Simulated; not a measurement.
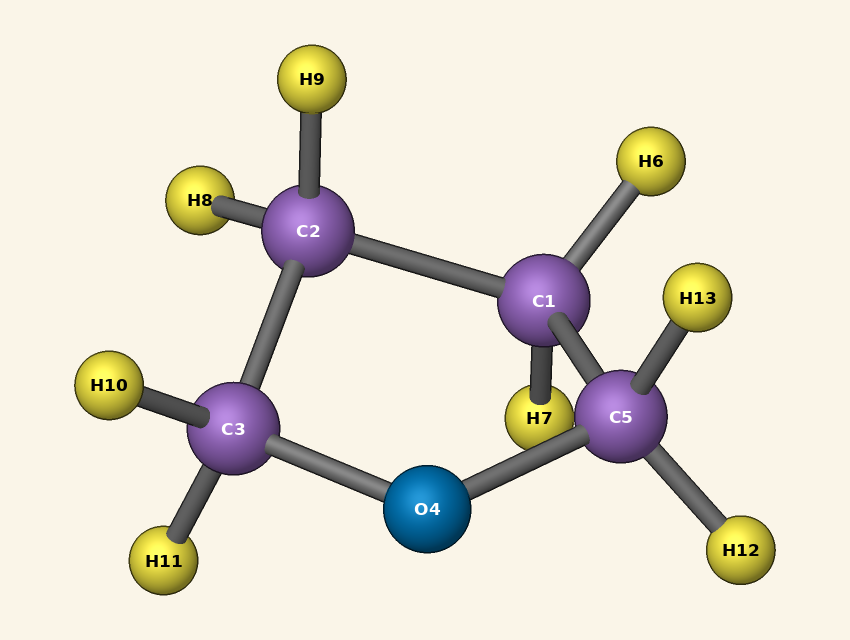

The questions are on Mulliken charges. Computed geometry: PBE0-D4/def2-TZVP optimisation. No frequency run is at hand to confirm it as a minimum. Properties computed with RKS PBE0-D4/def2-TZVP.

List the Mulliken charges.

| atom | value (e) |
| --- | --- |
| C1 | −0.21 |
| C2 | −0.21 |
| C3 | −0.04 |
| O4 | −0.29 |
| C5 | −0.03 |
| H6 | 0.11 |
| H7 | 0.10 |
| H8 | 0.11 |
| H9 | 0.10 |
| H10 | 0.10 |
| H11 | 0.08 |
| H12 | 0.10 |
| H13 | 0.08 |

Mulliken values depend strongly on the basis set and can even reverse the polarity of a bond.

Cost: the PBE0-D4/def2-TZVP relaxation behind this (13 atoms in its input) took 28 s of wall time on 5 threads of AMD EPYC 7R13. The host was shared, so the time is rough. The program was a development build.
